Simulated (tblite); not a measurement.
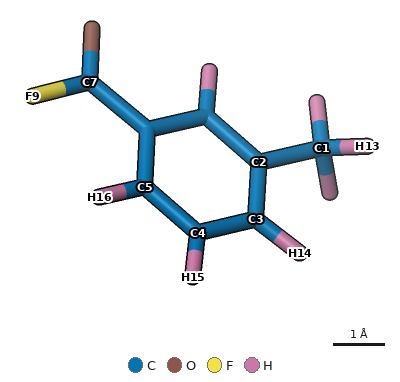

Starting structure of C8H7FO. A stick model, seen at a tilt.

The calculation used GFN2-xTB geometry optimisation, gas phase (tblite 0.8.0).

```xyz
17

C    -2.3851   -0.7127    0.2856
C    -1.0485   -0.0795    0.0598
C    -0.9701    1.2479   -0.2857
C     0.2568    1.8355   -0.4972
C     1.3841    1.0507   -0.3161
C     1.3181   -0.2822    0.0319
C     2.5389   -1.0954    0.2038
O     2.4933   -2.3091    0.5379
F     3.7528   -0.4832   -0.0012
C     0.0791   -0.8691    0.2413
H    -2.9548   -0.6209   -0.6830
H    -2.3160   -1.8054    0.4877
H    -2.9710   -0.1533    1.0476
H    -1.9038    1.8048   -0.4052
H     0.3677    2.8799   -0.7692
H     2.3494    1.5130   -0.4697
H     0.0023   -1.9090    0.5218
```

What does the optimiser find from here?

Over 28 geometry steps the energy falls by 38.7 kJ/mol. The largest move after the best rigid fit is that of F9, 0.085 Å. By element the largest moves are F 0.085 Å, O 0.082 Å, H 0.068 Å, C 0.057 Å. Some distances before and after: C7–O8 1.260 → 1.185 Å, C1–H11 1.127 → 1.089 Å, C1–H12 1.113 → 1.086 Å, C2–C3 1.374 → 1.394 Å. Among the angles between lasting bonds that change: C6–C7–O8 122.1° → 129.3°, C6–C7–F9 117.9° → 112.3°, H12–C1–H13 113.7° → 108.8°.

Step by step:

```csv
step,"E − E(0), kJ/mol"
0,0.00
1,-13.54
2,-30.35
3,-33.10
4,-35.64
5,-36.62
6,-37.51
7,-37.88
8,-38.19
9,-38.32
10,-38.43
11,-38.53
12,-38.61
13,-38.64
14,-38.65
15,-38.66
16,-38.67
17,-38.69
18,-38.70
19,-38.71
20,-38.72
21,-38.73
22,-38.73
23,-38.74
24,-38.74
25,-38.74
26,-38.74
27,-38.74
28,-38.74
```

Final geometry:

```xyz
17

C    -2.4330   -0.7189    0.2551
C    -1.0801   -0.1080    0.0630
C    -0.9575    1.2345   -0.2917
C     0.2851    1.8147   -0.4813
C     1.4366    1.0664   -0.3218
C     1.3307   -0.2769    0.0358
C     2.5054   -1.1251    0.2208
O     2.5641   -2.2690    0.5254
F     3.6759   -0.4476   -0.0046
C     0.0735   -0.8550    0.2273
H    -3.0168   -0.6381   -0.6608
H    -2.3490   -1.7681    0.5237
H    -2.9763   -0.1981    1.0420
H    -1.8506    1.8292   -0.4208
H     0.3558    2.8567   -0.7555
H     2.4075    1.5127   -0.4718
H     0.0220   -1.8974    0.5053
```

After the run, drawn alike:

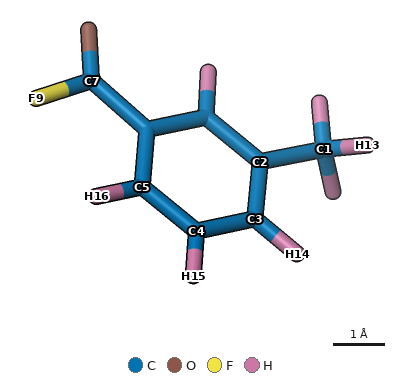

Timing: the GFN2-xTB geometry optimisation behind this (17 atoms in its input) needed 0.19 s on one thread of Arm Neoverse V1, with a peak memory of 0.18 GiB. The host was shared, so the time is rough.
